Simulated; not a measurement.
# Structure: Nb₂CCl₂ MXene monolayer

Nb₂CCl₂ MXene monolayer; a = 3.292 Å in the plane. Cell and atoms were relaxed with PBE with D3(BJ) dispersion.

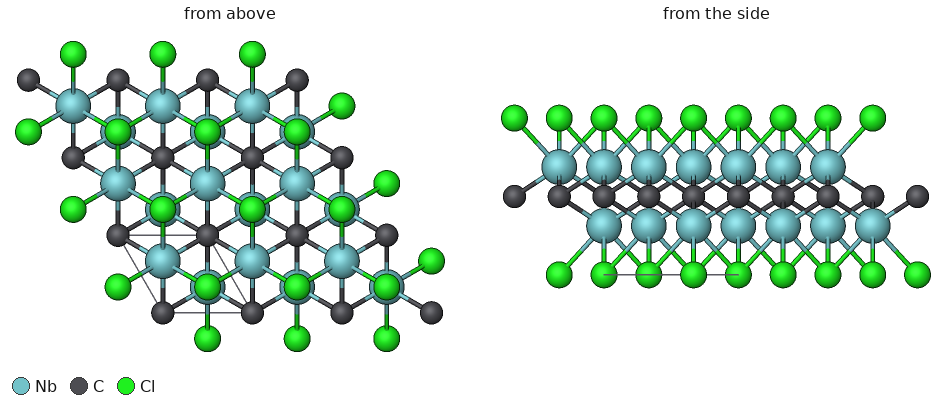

From bottom to top the planes hold Cl, Nb, C, Nb, Cl, and the layer measures 5.76 Å from the lowest to the highest nuclei. Each Nb has three C and three Cl neighbours, 2.19–2.62 Å away, at the corners of a distorted octahedron. Seen from above, the upper and lower neighbours of Nb show at different places, turned by about 60°, which tells the octahedron from a prism.

Run time: 56 s on 2 threads of Arm Neoverse V2, shared host (cell relaxation, PBE-D3(BJ), Nb2CCl2, 5 atoms, k-mesh 12×12×1, cutoff 420 eV).
